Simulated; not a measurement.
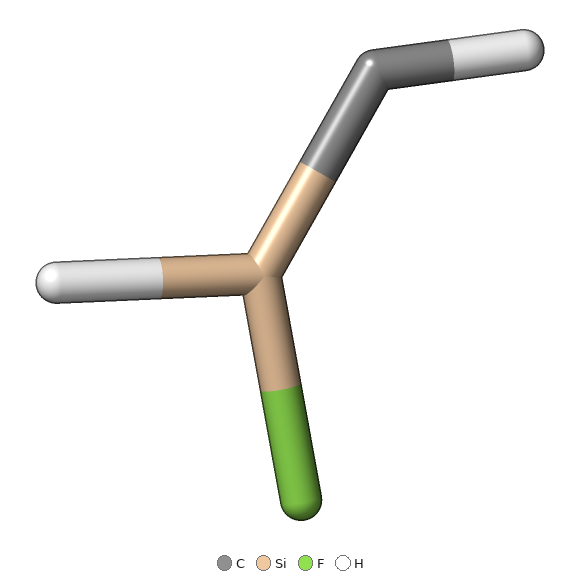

The structure as it stands in the input.

The calculation was set up as follows.

```yaml
crystal:
  periodic: [false, false, false]
  atoms:
    - {symbol: C, position_ang: [-0.958997, -1.063768, -0.169392]}
    - {symbol: Si, position_ang: [0.413543, 0.176736, 0.115582]}
    - {symbol: F, position_ang: [0.722189, 2.005102, -0.053973]}
    - {symbol: H, position_ang: [-2.082031, -0.821928, -0.592086]}
    - {symbol: H, position_ang: [1.905296, -0.296143, 0.699869]}
basis:
  gaussian: {orbitals: def2-SVPD}
total_charge: -1
hamiltonian: {xc: pbe, dispersion: d4}
relax: {f_tol: 0.03, max_steps: 250}
```

Command:

```sh
dft run in.yaml --threads 2 --pin off --events-out ev --progress --plain --max-ram 4352MiB
```

Result (its end):

```
mean field -11650.26992694 eV, -428.1395229786 hartree, gradient 2.6e-5 eV, S^2 0.000000; 1 other end points of the search recorded, 0 dependent functions left out
the calculation of the forces begins
reference -11650.26996607 eV, -428.1395244166 hartree; 16, 16 occupied and 67, 67 virtual orbitals, 710 factors
Total energy: -11650.36478568 eV, -428.1430089729 hartree
Atom 0 at    -0.868207    -1.003966    -0.147065 Å, force     0.002912     0.010769    -0.001105 eV/Å
Atom 1 at     0.358525     0.144519     0.101580 Å, force     0.005786    -0.002504     0.002306 eV/Å
Atom 2 at     0.670958     1.852862    -0.048632 Å, force    -0.002443     0.000284    -0.000953 eV/Å
Atom 3 at    -1.874340    -0.726433    -0.535172 Å, force    -0.006699    -0.006365    -0.000954 eV/Å
Atom 4 at     1.713064    -0.266983     0.629289 Å, force     0.000445    -0.002184     0.000706 eV/Å
Dipole moment:     0.338925     0.633277     0.020983 e Å
```

Timing: the calculation behind this (5 atoms in its input) needed 8.5 s of wall time on 2 threads of Arm Neoverse V1. The host was shared, and the program was a development build.
